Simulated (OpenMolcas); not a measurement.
CH$_{2}$N: excited-state calculation (part 1 of 2)

CH$_{2}$N, multiplicity 2, SMILES C=[N], computed with MC-PDFT (ftBLYP)/ANO-S-VDZ (OpenMolcas 26.06).

The geometry comes from this level: PBE0-D4/def2-TZVP.

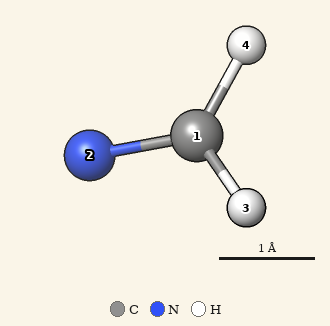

**Figure 1.** The input geometry (ball-and-stick view, seen at a tilt; atoms are numbered from 1 in the order of the input).

**Input**
```
* CH2N MC-PDFT
&GATEWAY
COORD=mol.xyz
BASIS=ANO-S-VDZ
GROUP=NoSym
RICD
&SEWARD
&RASSCF
FILEORB=$CurrDir/step2.RasOrb
SPIN=2
NACTEL=3 0 0
INACTIVE=6
RAS2=3
CIROOT=3 3 1
ORBLISTING=NoCore
ORBAPPEAR=Compact
&MCPDFT
KSDFT=FT:BLYP
LAMBDA=0.25
```

**File mol.xyz**
```
4

C     -0.013600    -0.011010    -0.014470
N      0.727340     0.588370     0.773760
H     -0.870960     0.487800    -0.486820
H      0.157230    -1.065160    -0.272460
```

Run as:
```bash
export MOLCAS_MEM=1860
pymolcas step6.input > step6.log
```

**What the program printed**
```
--- Start Module: gateway ---

                                              &GATEWAY

                       available to each process: 1.9 GB of memory, 1 thread

++    Symmetry information:
      ---------------------

                    Character Table for C1

                             E
                    a        1  x, y, xy, Rz, z, xz, Ry, yz, Rx, I
--

++    Basis set information:
      ----------------------

      Basis set label: C.ANO-S...3S2P.

      Electronic valence basis set:
      ------------------
      Associated Effective Charge   6.000000 au
      Associated Actual Charge      6.000000 au
      Nuclear Model: Point charge

      Shell  nPrim  nBasis  Cartesian Spherical Contaminant
         s      10       3        X
         p       6       2        X

      Basis set label: N.ANO-S...3S2P.

      Electronic valence basis set:
      ------------------
      Associated Effective Charge   7.000000 au
      Associated Actual Charge      7.000000 au
      Nuclear Model: Point charge

      Shell  nPrim  nBasis  Cartesian Spherical Contaminant
         s      10       3        X
         p       6       2        X

      Basis set label: H.ANO-S...2S.

      Electronic valence basis set:
      ------------------
      Associated Effective Charge   1.000000 au
      Associated Actual Charge      1.000000 au
      Nuclear Model: Point charge

      Shell  nPrim  nBasis  Cartesian Spherical Contaminant
         s       7       2        X
--

++    Molecular structure info:
      -------------------------

                    ************************************************
                    **** Cartesian Coordinates / bohr, angstrom ****
                    ************************************************

     Center  Label                x              y              z                     x              y              z
        1      C1              -0.025700      -0.020806      -0.027344             -0.013600      -0.011010      -0.014470
        2      N2               1.374473       1.111858       1.462194              0.727340       0.588370       0.773760
        3      H3              -1.645876       0.921808      -0.919956             -0.870960       0.487800      -0.486820
        4      H4               0.297122      -2.012861      -0.514875              0.157230      -1.065160      -0.272460

                    ***************************************
                    *    InterNuclear Distances / bohr    *
                    ***************************************

               1 C1            2 N2            3 H3            4 H4
    1 C1       0.000000
    2 N2       2.337122        0.000000
    3 H3       2.076113        3.851399        0.000000
    4 H4       2.076098        3.851410        3.542826        0.000000

                    *******************************************
                    *    InterNuclear Distances / angstrom    *
                    *******************************************

               1 C1            2 N2            3 H3            4 H4
    1 C1       0.000000
    2 N2       1.236752        0.000000
    3 H3       1.098632        2.038072        0.000000
    4 H4       1.098624        2.038078        1.874783        0.000000

                    **************************************
                    *    Valence Bond Angles / degree    *
                    **************************************
                          Atom centers                 Phi
                      2 N2       1 C1       3 H3       121.43
                      2 N2       1 C1       4 H4       121.44
                      3 H3       1 C1       4 H4       117.13
--

            Nuclear Potential Energy             27.66817022 au

--- Stop Module: gateway /rc=_RC_ALL_IS_WELL_ ---

--- Start Module: seward ---

                                              &SEWARD

                       available to each process: 1.9 GB of memory, 1 thread

               SEWARD will generate:
                  Multipole Moment integrals up to order  2
                  Kinetic Energy integrals
                  Nuclear Attraction integrals (point charge)
                  One-Electron Hamiltonian integrals
                  Velocity integrals
                  Orbital angular momentum around (  0.6274   0.5075   0.6674 )
                  Velocity quadrupole around (  0.6274   0.5075   0.6674 )
                  RI decomposed two-electron repulsion integrals stored Cholesky style
                   - acCD auxiliary basis
                   - CD Threshold:   1.00E-04

                   Integrals are discarded if absolute value <: 1.00E-14
                   Integral cutoff threshold is set to       <: 1.00E-16

            Nuclear Potential Energy             27.66817022 au

      Basis set specifications :
      Symmetry species         a
      Basis functions           22

--- Stop Module: seward /rc=_RC_ALL_IS_WELL_ ---

--- Start Module: rasscf ---

                                              &RASSCF

                       available to each process: 1.9 GB of memory, 1 thread

      Header of the ONEINT file:
      --------------------------

      OrdInt status: non-squared

      Cartesian coordinates in angstrom:
      -----------------------------------------------------
      No.  Label        X            Y            Z
      -----------------------------------------------------
       1   C1        -0.01360000  -0.01101000  -0.01447000
       2   N2         0.72734000   0.58837000   0.77376000
       3   H3        -0.87096000   0.48780000  -0.48682000
       4   H4         0.15723000  -1.06516000  -0.27246000
      -----------------------------------------------------
      Nuclear repulsion energy =   27.66817022

++    Wave function specifications:
      -----------------------------

      Number of closed shell electrons          12
      Number of electrons in active shells       3
      Max number of holes in RAS1 space          0
      Max nr of electrons in RAS3 space          0
      Number of inactive orbitals                6
      Number of active orbitals                  3
      Number of secondary orbitals              13
      Spin quantum number                      0.5
      State symmetry                             1
--

++    Orbital specifications:
      -----------------------

      Symmetry species                           1
                                                 a
      Frozen orbitals                            0
      Inactive orbitals                          6
      Active orbitals                            3
      RAS1 orbitals                              0
      RAS2 orbitals                              3
      RAS3 orbitals                              0
      Secondary orbitals                        13
      Deleted orbitals                           0
      Number of basis functions                 22
--

++    CI expansion specifications:
      ----------------------------

      Number of CSFs                             8
      Number of determinants                     9
      Number of root(s) required                 3
      Root chosen for geometry opt.              3
      CI roots used                              1     2     3
      weights                                0.333 0.333 0.333
      highest root included in the CI            3
      max. size of the explicit Hamiltonian      8
--

++    Optimization specifications:
      ----------------------------

      RASSCF algorithm: LK RI/DF
      Maximum number of macro iterations       200
      Maximum number of SX iterations          100
      Threshold for RASSCF energy            1.000E-08
      Threshold for max MO rotation          1.000E-01
      Threshold for max BLB element          1.000E-04
      Level shift parameter                  5.000E-01
      Make Quasi-Newton update
--

      The MO-coefficients are taken from the file:
      step2.RasOrb
      Title: RASSCF average (pseudo-natural) orbitals

      Total molecular charge    0.00

      ************************************************************************************************************************
      *                                            Wave function control section                                             *
      ************************************************************************************************************************

                                         RASSCF iterations: Energy and convergence statistics
                                         ----------------------------------------------------

          iter iter root      energy       change     param      element    value   shift minimum  type update hh:mm:ss
 Nr of preliminary CI iterations:   1
        1   1    2    0   -93.29432939    0.00E+00   4.37E-06    5  15 1 -2.71E-06   0.27   0.00    SX    NO    0:00:00
        2   1    2    0   -93.29432939   -2.71E-11  -2.66E-06    5  15 1 -1.19E-06   0.27   0.00    SX    NO    0:00:00
        3   1    2    0   -93.29432939   -6.79E-12  -1.58E-06    5  15 1 -5.98E-07   0.27   0.00    SX    NO    0:00:00
        4   1    2    0   -93.29432939   -2.07E-12  -9.47E-07    7  13 1 -3.17E-07   0.27   0.00    SX    NO    0:00:00
      Convergence after  4 iterations
        5   1    2    0   -93.29432939   -7.82E-13  -9.47E-07    7  13 1 -1.79E-07   0.27   0.00    SX    NO    0:00:00

      ************************************************************************************************************************
                                                      Wave function printout:
                       occupation of active orbitals, and spin coupling of open shells (u,d: Spin up or down)
      ************************************************************************************************************************

      Note: transformation to natural orbitals
      has been made, which may change the order of the CSFs.

      printout of CI-coefficients larger than  0.05 for root  1
      energy=     -93.417345
      conf/sym  111     Coeff  Weight
             1  2u0  -0.97049 0.94186
             4  udu  -0.07593 0.00577
             6  uud  -0.06252 0.00391
             8  0u2  -0.22016 0.04847

      printout of CI-coefficients larger than  0.05 for root  2
      energy=     -93.255698
      conf/sym  111     Coeff  Weight
             2  u20   0.76244 0.58131
             3  20u   0.59039 0.34855
             5  02u  -0.20097 0.04039
             7  u02  -0.17246 0.02974

      printout of CI-coefficients larger than  0.05 for root  3
      energy=     -93.209945
      conf/sym  111     Coeff  Weight
             2  u20  -0.60753 0.36910
             3  20u   0.76962 0.59232
             5  02u   0.10074 0.01015
             7  u02  -0.16863 0.02844

      Natural orbitals and occupation numbers for root  1
      sym 1:   1.893552   1.000000   0.106448

      Natural orbitals and occupation numbers for root  2
      sym 1:   1.311230   1.243405   0.445365

      Natural orbitals and occupation numbers for root  3
      sym 1:   1.587235   0.758495   0.654269

      ************************************************************************************************************************
      *                                                    Final results                                                     *
      ************************************************************************************************************************

++    Final optimization conditions:
      ------------------------------

      Average CI energy                             -93.29432939
      RASSCF energy for state  3                    -93.20994498
      Super-CI energy                                -0.00000000
      RASSCF energy change                           -0.00000000
      Max change in MO coefficients               6.377E-07
      Max non-diagonal density matrix element    -9.470E-07
      Maximum BLB matrix element                 -1.792E-07
      (orbital pair   7,  13 in symmetry   1)
      Norm of electronic gradient            4.160E-02
--

      Final state energy(ies):
      ------------------------

::    RASSCF root number  1 Total energy:    -93.41734506
::    RASSCF root number  2 Total energy:    -93.25569814
::    RASSCF root number  3 Total energy:    -93.20994498

++    Molecular orbitals:
      -------------------

      Pseudonatural active orbitals and approximate occupation numbers

      MOLECULAR ORBITALS FOR SYMMETRY SPECIES 1: a

      INDEX  ENERGY  OCCUPATION COEFFICIENTS ...
          1  -15.6094    2.0000
                10 N2     1s     ( 1.0001)
          2  -11.2981    2.0000
                 1 C1     1s     ( 0.9997)
          3   -1.2390    2.0000
                 2 C1     2s     (-0.3990)   4 C1     2px    (-0.1051)   8 C1     2pz    (-0.1118)  11 N2     2s     (-0.5967)
                13 N2     2px    ( 0.1141)  17 N2     2pz    ( 0.1214)
          4   -0.8127    2.0000
                 2 C1     2s     ( 0.5189)   4 C1     2px    (-0.1844)   6 C1     2py    (-0.1492)   8 C1     2pz    (-0.1962)
                11 N2     2s     (-0.4817)  19 H3     1s     ( 0.2660)  21 H4     1s     ( 0.2660)
          5   -0.6585    2.0000
                 4 C1     2px    (-0.3559)   6 C1     2py    ( 0.5376)  15 N2     2py    ( 0.1220)  19 H3     1s     ( 0.2816)
                20 H3     2s     (-0.1002)  21 H4     1s     (-0.2816)  22 H4     2s     ( 0.1002)
          6   -0.5606    2.0000
                 2 C1     2s     ( 0.1511)   4 C1     2px    ( 0.2284)   6 C1     2py    ( 0.1848)   8 C1     2pz    ( 0.2430)
                11 N2     2s     (-0.6062)  13 N2     2px    (-0.3864)  15 N2     2py    (-0.3126)  17 N2     2pz    (-0.4111)
                19 H3     1s     (-0.1257)  21 H4     1s     (-0.1257)
          7   -0.4173    1.5946
                 4 C1     2px    (-0.3442)   6 C1     2py    (-0.1658)   8 C1     2pz    ( 0.4496)  13 N2     2px    (-0.3739)
                15 N2     2py    (-0.1801)  17 N2     2pz    ( 0.4885)
          8   -0.1642    1.0006
                13 N2     2px    (-0.5358)  15 N2     2py    ( 0.8093)  17 N2     2pz    (-0.1117)  19 H3     1s     (-0.4158)
                21 H4     1s     ( 0.4158)
          9    0.0938    0.4048
                 4 C1     2px    (-0.5710)   5 C1     3px    (-0.1047)   6 C1     2py    (-0.2751)   8 C1     2pz    ( 0.7460)
                 9 C1     3pz    ( 0.1368)  13 N2     2px    ( 0.5361)  15 N2     2py    ( 0.2583)  17 N2     2pz    (-0.7004)
                18 N2     3pz    (-0.1245)
         10    0.1416    0.0000
                 1 C1     1s     (-0.2123)   2 C1     2s     (-1.5231)   3 C1     3s     (-0.5506)   4 C1     2px    ( 0.3319)
                 5 C1     3px    ( 0.1355)   6 C1     2py    ( 0.2685)   7 C1     3py    ( 0.1096)   8 C1     2pz    ( 0.3531)
                 9 C1     3pz    ( 0.1441)  11 N2     2s     (-0.1523)  13 N2     2px    (-0.1032)  17 N2     2pz    (-0.1097)
                19 H3     1s     ( 0.9699)  20 H3     2s     ( 0.7167)  21 H4     1s     ( 0.9699)  22 H4     2s     ( 0.7167)

--

      Von Neumann Entropy (Root   1) =  0.79994

      Mulliken population analysis for root number:  1
      -----------------------------------------------

++    Molecular charges:
      ------------------

      Mulliken charges per centre and basis function type
      ---------------------------------------------------

                C1      N2      H3      H4
      1s       1.9996  2.0003  0.7866  0.7866
      2s       1.1985  1.8283  0.0226  0.0226
      2px      0.9945  1.0887  0.0000  0.0000
      2pz      0.9148  1.1118  0.0000  0.0000
      2py      1.1107  1.0486  0.0000  0.0000
      3s       0.0114  0.0084  0.0000  0.0000
      3px      0.0315 -0.0055  0.0000  0.0000
      3pz      0.0324  0.0024  0.0000  0.0000
      3py      0.0243 -0.0192  0.0000  0.0000
      Total    6.3179  7.0638  0.8092  0.8092

      N-E     -0.3179 -0.0638  0.1908  0.1908

      Total electronic charge=   15.000000

      Total            charge=   -0.000000
--

      Expectation values of various properties for root number:  1
      -----------------------------------------------------------

++    Molecular properties:
      ---------------------

      Charge (e):
                      =   -0.0000
      Dipole Moment (debye):
      Origin of the operator (angstrom)=    0.3320    0.2686    0.3532
                   X= -1.6029E+00               Y= -1.2967E+00               Z= -1.7052E+00           Total=  2.6755E+00
      Quadrupole Moment (debye*angstrom):
      Origin of the operator (angstrom)=    0.3320    0.2686    0.3532
                  XX= -1.2863E+01              XY= -8.7248E-01              XZ= -1.5490E-02              YY= -1.2162E+01
                  YZ= -2.6191E-01              ZZ= -1.3372E+01
      In traceless form (debye*angstrom)
                  XX= -9.6098E-02              XY= -1.3087E+00              XZ= -2.3236E-02              YY=  9.5501E-01
                  YZ= -3.9286E-01              ZZ= -8.5891E-01
--

      Mulliken spin population analysis for root number:  1
      ---------------------------------------------------

++    Molecular charges:
      ------------------

      Mulliken spin population per centre and basis function type
      ---------------------------------------------------
```

The OpenMolcas run behind this (4 atoms in its input) needed 2.7 s on one thread of Arm Neoverse V2. The host was shared, so the time is rough.
